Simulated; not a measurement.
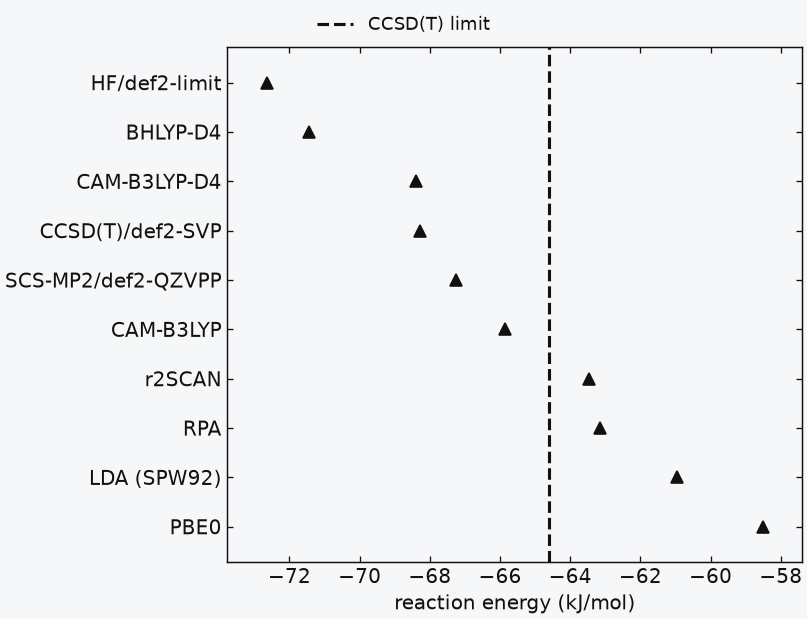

Electronic reaction energy of CH₃F₃Si (C[Si](F)(F)F) + CH₅N (CN) → CH₄F₃NSi (CN[Si](F)(F)F) + CH₄ (C) (SMILES in brackets) at several levels (functionals in def2-TZVPP unless a basis is named), isolated molecules at PBE0-D4 triple-zeta geometries, minima by their frequencies, no zero-point or thermal terms. The line is frozen-core CCSD(T) at the basis limit (MP2 extrapolated from triple and quadruple zeta, plus CCSD(T) less MP2 in a smaller set). RPA holds a correlation term that converges slowly with the basis, so part of the distance to the limit is basis error. No dispersion term is added to CAM-B3LYP, r2SCAN and PBE0. The distance of CCSD(T)/def2-SVP and SCS-MP2/def2-QZVPP to the limit includes basis error.

**What range do the values span, the line included?**

From −72.6 kJ/mol (HF/def2-limit) to −58.5 kJ/mol (PBE0).

**Give the values.**

```tsv
level	kJ/mol	less CCSD(T) limit
HF/def2-limit	−72.6	−8.0
BHLYP-D4	−71.4	−6.8
CAM-B3LYP-D4	−68.4	−3.8
CCSD(T)/def2-SVP	−68.3	−3.7
SCS-MP2/def2-QZVPP	−67.3	−2.6
CAM-B3LYP	−65.9	−1.3
r2SCAN	−63.5	1.1
RPA	−63.2	1.5
LDA (SPW92)	−61.0	3.6
PBE0	−58.5	6.1
CCSD(T) limit	−64.6	0.0
```
